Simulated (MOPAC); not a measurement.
**CH4BrFHfO (SMILES [CH3][Hf]([OH])([F])[Br]): PM7**

What is the adiabatic ionisation energy of CH4BrFHfO at PM7? 

Program for the calculation: MOPAC 23.2.5.

1 further run of the same task is left out (set aside as unsound or not needed).

### Step 1. The molecule

CH4BrFHfO: 9 atoms, total charge 0, spin state singlet. As SMILES, `[CH3][Hf]([OH])([F])[Br]`. All atoms were displaced at random from a relaxed shape. The run starts from this shape.

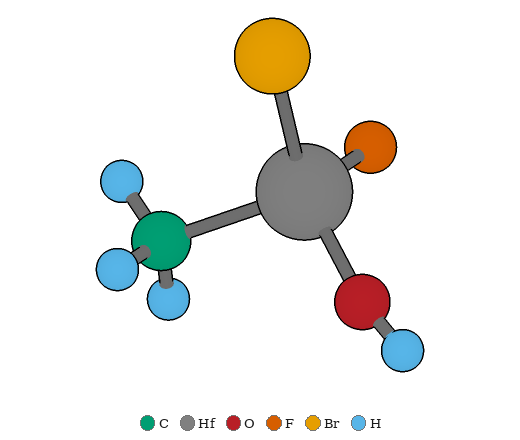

Viewed from a chosen angle; carbon teal, hafnium grey, oxygen red, fluorine orange, bromine amber, hydrogen blue.

### Step 2. A geometry optimisation at PM7

The input, mol.mop:

```
PM7 CYCLES=300 PRECISE BONDS SINGLET GNORM=0.05 CHARGE=0 DISP AUX(PRECISION=9) THREADS=1
CH4BrFHfO, PM7

C -0.839745 1 -0.285458 1 1.092865 1
Hf 0.195411 1 -0.057021 1 -0.839682 1
O 1.897815 1 0.622020 1 -0.412755 1
F 0.260846 1 -1.789876 1 -1.596540 1
Br -1.220999 1 1.550361 1 -2.225311 1
H -1.848236 1 -0.694564 1 0.948488 1
H -0.300631 1 -0.969610 1 1.747575 1
H -0.914803 1 0.663363 1 1.622756 1
H 2.795395 1 0.887771 1 -0.359984 1
```

Command:

```bash
$ mopac mol.mop
```

mol.out:

```text
MOPAC v23.2.5
PM7 CALCULATION RESULTS
[...]
 *  GNORM      - EXIT WHEN GRADIENT NORM DROPS BELOW 0.050
[...]
           Empirical Formula: C H4 O Hf F Br  =     9 atoms
      MOLECULAR POINT GROUP   :   C1
[...]
 CYCLE:     1 TIME:   0.367 TIME LEFT:  2.00D  GRAD.:    97.475 HEAT: -226.1596
[...]
 CYCLE:    45 TIME:   0.000 TIME LEFT:  2.00D  GRAD.:     0.040 HEAT: -234.3134
[...]
     SCF FIELD WAS ACHIEVED
[...]
                              SUM =       -234.31338 KCAL/MOL = FINAL HEAT OF FORMATION
          TOTAL ENERGY            =      -1263.69670 EV
          ELECTRONIC ENERGY       =      -3319.60150 EV
          CORE-CORE REPULSION     =       2055.90479 EV
          COSMO AREA              =        140.30 SQUARE ANGSTROMS
          COSMO VOLUME            =        133.64 CUBIC ANGSTROMS
          GRADIENT NORM           =          0.03978          =       0.01326 PER ATOM
          IONIZATION POTENTIAL    =         10.841500 EV
          HOMO LUMO ENERGIES (EV) =        -10.841  0.421
          NO. OF FILLED LEVELS    =         16
          MOLECULAR WEIGHT        =        309.4344         POINT GROUP:  C1
[...]
                             CARTESIAN COORDINATES
   1    C       -0.864795385    -0.242487673     1.047503555
   2   Hf        0.184811014    -0.088341954    -0.815847428
   3    O        1.786744500     0.756561370    -0.469897120
   4    F        0.263684645    -1.732136262    -1.666972646
   5   Br       -1.130235915     1.486868912    -2.137032342
   6    H       -1.878079518    -0.635958572     0.881033392
   7    H       -0.334443793    -0.917035794     1.737551601
   8    H       -0.931838965     0.752150687     1.514749023
   9    H        2.725691339     0.734867954    -0.587646246
           Empirical Formula: C H4 O Hf F Br  =     9 atoms
      MOLECULAR POINT GROUP   :   C1
[...]
              NET ATOMIC CHARGES AND DIPOLE CONTRIBUTIONS
  ATOM NO.   TYPE          CHARGE      No. of ELECS.   s-Pop       p-Pop       d-Pop
    1          C          -0.706483        4.7065     1.07463     3.63185
    2         Hf           0.855130        3.1449     0.72866     0.16296     2.25325
    3          O          -0.633404        6.6334     1.68889     4.94452
    4          F          -0.348935        7.3489     1.94817     5.40077
    5         Br          -0.162296        7.1623     1.93154     5.22899     0.00177
    6          H           0.184364        0.8156     0.81564
    7          H           0.189683        0.8103     0.81032
    8          H           0.188181        0.8118     0.81182
    9          H           0.433760        0.5662     0.56624
 DIPOLE           X         Y         Z       TOTAL
 POINT-CHG.     1.566     0.714     1.492     2.278
 HYBRID         0.248    -0.332     0.187     0.455
 SUM            1.814     0.383     1.679     2.501
[...]
 * JOB ENDED NORMALLY *
[...]
```

Wall time 1 s (1 thread of Arm Neoverse V2, shared host).

The path in brief:

```tsv
step	energy from the first frame kept (eV)	largest force (eV/Å)
0	0.0000	2.4261
2	-0.2294	1.9378
4	-0.3082	1.1623
6	-0.3270	0.6214
8	-0.3364	0.1661
10	-0.3458	0.2394
12	-0.3487	0.0532
14	-0.3499	0.0788
16	-0.3506	0.0332
18	-0.3511	0.0497
20	-0.3516	0.0360
22	-0.3519	0.0314
24	-0.3522	0.0218
26	-0.3525	0.0541
28	-0.3531	0.0308
30	-0.3534	0.0398
32	-0.3535	0.0075
34	-0.3535	0.0100
36	-0.3535	0.0084
38	-0.3536	0.0061
40	-0.3536	0.0041
42	-0.3536	0.0034
44	-0.3536	0.0011
```

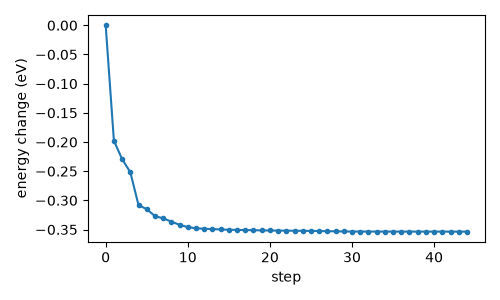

Energy along the run.

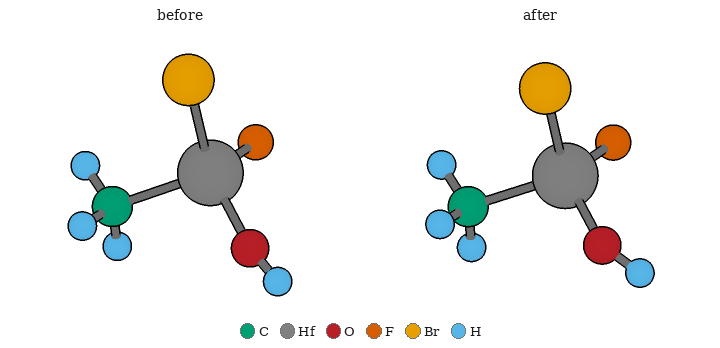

Before and after, at one scale.

After the run. Bond lengths: C1–Hf2 2.144 Å, Hf2–O3 1.844 Å, Hf2–F4 1.853 Å, Hf2–Br5 2.441 Å, C1–H6 1.100 Å, C1–H7 1.101 Å, C1–H8 1.101 Å, O3–H9 0.947 Å. Some angles: C1–Hf2–O3 107.2°, C1–Hf2–F4 110.9°, C1–Hf2–Br5 104.7°, O3–Hf2–F4 117.1°, O3–Hf2–Br5 105.9°, F4–Hf2–Br5 110.3°, Hf2–C1–H6 110.2°, Hf2–C1–H7 110.7°, Hf2–C1–H8 109.5°, Hf2–O3–H9 145.9°.

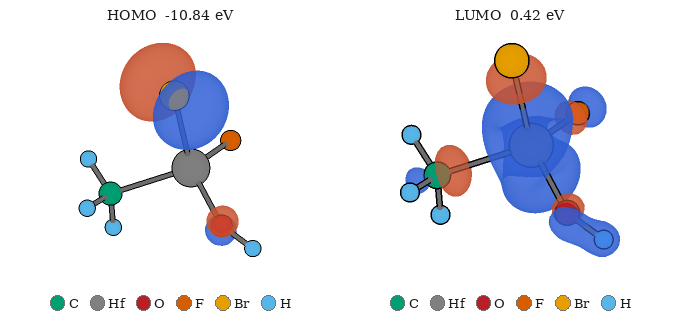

Frontier orbitals of this run, surfaces at ±0.2 Å^-3/2.

### Step 3. The doublet cation: a geometry optimisation at PM7

The input, calc.mop:

```
PM7 CHARGE=1 CYCLES=300 DISP GNORM=0.05 UHF AUX(PRECISION=6) T=10M THREADS=1
CH4BrFHfO

C -0.864795 1 -0.242488 1 1.047504 1
Hf 0.184811 1 -0.088342 1 -0.815847 1
O 1.786744 1 0.756561 1 -0.469897 1
F 0.263685 1 -1.732136 1 -1.666973 1
Br -1.130236 1 1.486869 1 -2.137032 1
H -1.878080 1 -0.635959 1 0.881033 1
H -0.334444 1 -0.917036 1 1.737552 1
H -0.931839 1 0.752151 1 1.514749 1
H 2.725691 1 0.734868 1 -0.587646 1
```

Command:

```bash
$ mopac calc.mop
```

calc.out, cut to the lines that bear on the results:

```text
MOPAC v23.2.5
PM7 CALCULATION RESULTS
[...]
 *  GNORM      - EXIT WHEN GRADIENT NORM DROPS BELOW 0.050
[...]
           Empirical Formula: C H4 O Hf F Br  =     9 atoms
      MOLECULAR POINT GROUP   :   C1
[...]
 CYCLE:     1 TIME:   0.734 TIME LEFT:  9.99M  GRAD.:    91.512 HEAT:  6.484402
[...]
 CYCLE:   105 TIME:   0.000 TIME LEFT:  9.98M  GRAD.:     0.045 HEAT:  1.919781
[...]
     SCF FIELD WAS ACHIEVED
[...]
                              SUM =          1.91960 KCAL/MOL = FINAL HEAT OF FORMATION
          TOTAL ENERGY            =      -1253.45021 EV
          ELECTRONIC ENERGY       =      -3300.82411 EV
          CORE-CORE REPULSION     =       2047.37390 EV
          COSMO AREA              =        141.44 SQUARE ANGSTROMS
          COSMO VOLUME            =        134.48 CUBIC ANGSTROMS
          GRADIENT NORM           =          0.04475          =       0.01492 PER ATOM
          IONIZATION POTENTIAL    =         16.582640 EV
          ALPHA SOMO LUMO (EV)    =        -16.600 -4.919
          BETA  SOMO LUMO (EV)    =        -16.583 -9.651
          NO. OF ALPHA ELECTRONS  =         16
          NO. OF BETA  ELECTRONS  =         15
          MOLECULAR WEIGHT        =        309.4344         POINT GROUP:  C1
[...]
                             CARTESIAN COORDINATES
[...]
              NET ATOMIC CHARGES AND DIPOLE CONTRIBUTIONS
  ATOM NO.   TYPE          CHARGE      No. of ELECS.   s-Pop       p-Pop       d-Pop
    1          C          -0.662548        4.6625     1.08344     3.57911
    2         Hf           0.816342        3.1837     0.74554     0.15443     2.28369
    3          O          -0.545142        6.5451     1.66764     4.87751
    4          F          -0.248398        7.2484     1.94730     5.30109
    5         Br           0.517598        6.4824     1.94043     4.53989     0.00208
    6          H           0.200850        0.7992     0.79915
    7          H           0.224422        0.7756     0.77558
    8          H           0.217343        0.7827     0.78266
    9          H           0.479532        0.5205     0.52047
 DIPOLE           X         Y         Z       TOTAL
 POINT-CHG.    -1.068     4.181     0.321     4.327
 HYBRID        -0.171     0.048     0.050     0.185
 SUM           -1.239     4.229     0.371     4.422
[...]
                    (S**2)  =    0.752114
[...]
 * JOB ENDED NORMALLY *
[...]
```

It took 1.4 s on 1 thread of Arm Neoverse V2, shared host.

Steps, from the record of the run:

```tsv
step	energy from the first frame kept (eV)	largest force (eV/Å)
0	0.0000	2.6942
5	-0.1386	0.5540
10	-0.1560	0.2629
15	-0.1641	0.1486
20	-0.1688	0.1322
25	-0.1704	0.0240
30	-0.1714	0.0214
35	-0.1720	0.0084
40	-0.1727	0.0225
45	-0.1739	0.0350
50	-0.1785	0.0791
55	-0.1819	0.0780
60	-0.1883	0.0484
65	-0.1928	0.0783
70	-0.1943	0.0457
75	-0.1964	0.0252
80	-0.1969	0.0074
85	-0.1973	0.0028
90	-0.1976	0.0221
95	-0.1978	0.0076
100	-0.1979	0.0013
104	-0.1979	0.0010
```

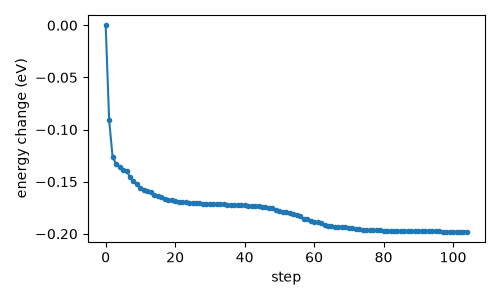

Energy along the run.

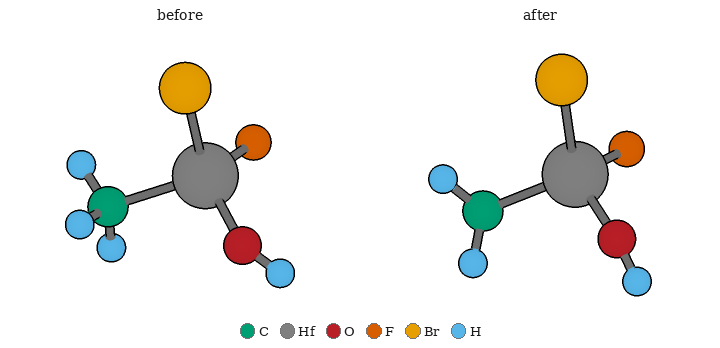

Before and after, at one scale.

After the run. Bond lengths: C1–Hf2 2.126 Å, Hf2–O3 1.811 Å, Hf2–F4 1.841 Å, Hf2–Br5 2.553 Å, C1–H6 1.111 Å, C1–H7 1.111 Å, C1–H8 1.107 Å, O3–H9 0.966 Å. Some angles: C1–Hf2–O3 109.6°, C1–Hf2–F4 108.4°, C1–Hf2–Br5 113.2°, O3–Hf2–F4 110.2°, O3–Hf2–Br5 103.6°, F4–Hf2–Br5 111.7°, Hf2–C1–H6 107.2°, Hf2–C1–H7 112.1°, Hf2–C1–H8 113.5°, Hf2–O3–H9 159.0°.

### Step 4. Outcome

At PM7:

| quantity | value |
| --- | --- |
| run 1, PM7: total energy at the end | -46.44000 Eh |
| run 1, PM7: dipole moment | 2.50 D |
| run 1, PM7: HOMO energy | -10.84 eV |
| run 1, PM7: LUMO energy | 0.42 eV |
| run 1, PM7: HOMO–LUMO gap | 11.26 eV |
| run 1, PM7: dispersion energy | -2.86 kJ/mol |
| run 1, PM7: heat of formation | -234.3 kcal/mol |
| doublet cation: total energy at the end | -46.06345 Eh |
| doublet cation: HOMO energy (over α and β) | -16.58 eV |
| doublet cation: LUMO energy (over α and β) | -9.65 eV |
| doublet cation: dispersion energy | -3.10 kJ/mol |
| doublet cation: heat of formation | 1.9 kcal/mol |
| doublet cation: ⟨S²⟩ | 0.752 |
| adiabatic ionisation energy (to the doublet cation, no zero-point term) | 10.244 eV |

**Reading.** The adiabatic ionisation energy (to the doublet cation, no zero-point term) is 10.24 eV (236 kcal/mol). The optimisation (run 1, PM7) took 44 steps and changed the energy by -0.354 eV. The optimisation (doublet cation) took 104 steps and changed the energy by -0.198 eV.
